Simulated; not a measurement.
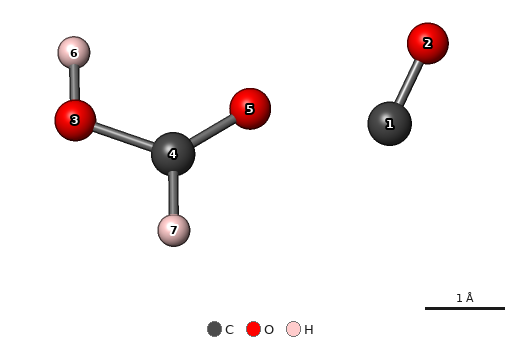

Starting structure of C$_{2}$H$_{2}$O$_{3}$ (coarse preliminary run). The picture is a ball-and-stick view, seen at a tilt.

Computed with RKS PBE-D4/def2-SVP.

Input
```yaml
crystal:
  periodic: [false, false, false]
  atoms:
    - {symbol: C, position_ang: [0.079000, -0.444300, -2.257000]}
    - {symbol: O, position_ang: [-0.309000, 0.455600, -2.824200]}
    - {symbol: O, position_ang: [0.358400, 0.339700, 1.846300]}
    - {symbol: C, position_ang: [0.070900, -0.317600, 0.741000]}
    - {symbol: O, position_ang: [-0.704000, 0.046200, -0.095500]}
    - {symbol: H, position_ang: [-0.140900, 1.173100, 1.893400]}
    - {symbol: H, position_ang: [0.645600, -1.252700, 0.696000]}
basis:
  gaussian: {orbitals: def2-SVP}
hamiltonian: {xc: pbe, dispersion: d4}
relax: {f_tol: 0.03, max_steps: 250}
```

Run as
```bash
dft run in.yaml --threads 4 --pin off --events-out ev --progress --plain --max-ram 9574MiB
```

Q: Where does the relaxation end?

A: After 12 accepted moves (18 points after the start) the energy has fallen by 21.6 kJ/mol. Largest force component: 1.4 eV/Å at the start, 0.018 eV/Å at the end. The line search rejected the trial steps at points 2, 7, 8, 10, 14, 17 of the run, counted from 0. The forces were under the threshold at step 6 (counted from 0), but the run went on from there. O5 moves most after the best rigid fit: 0.75 Å. Largest moves by element: O 0.75 Å, H 0.58 Å, C 0.27 Å. Among the contacts that change: O3–C4 1.318 → 1.346 Å, C4–H7 1.099 → 1.118 Å, C4–O5 1.197 → 1.212 Å, O3–H6 0.973 → 0.985 Å. Bond angles that change, for instance: C4–O3–H6 110.9° → 106.3°.

Final geometry:

```xyz
7

C     0.0957   -0.6294   -2.4284
O    -0.3989   -0.0043   -3.2463
O     0.2422    0.0418    2.0981
C     0.1215   -0.0481    0.7606
O    -0.4735    0.7425    0.0601
H    -0.2394    0.8579    2.3653
H     0.6523   -0.9604    0.3905
```

The end point in the same view:

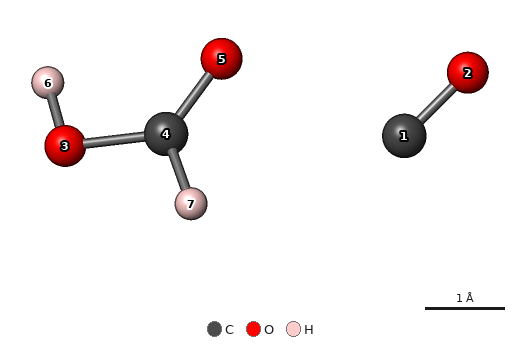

Limits of the set-up: the start holds two separate molecules, 2.4 Å apart at their closest, whose relative position is a soft coordinate.

The run behind this (7 atoms in its input) took 11 s of wall time on 4 threads of Arm Neoverse V1. The host was shared, so the time is rough. The program was a development build.
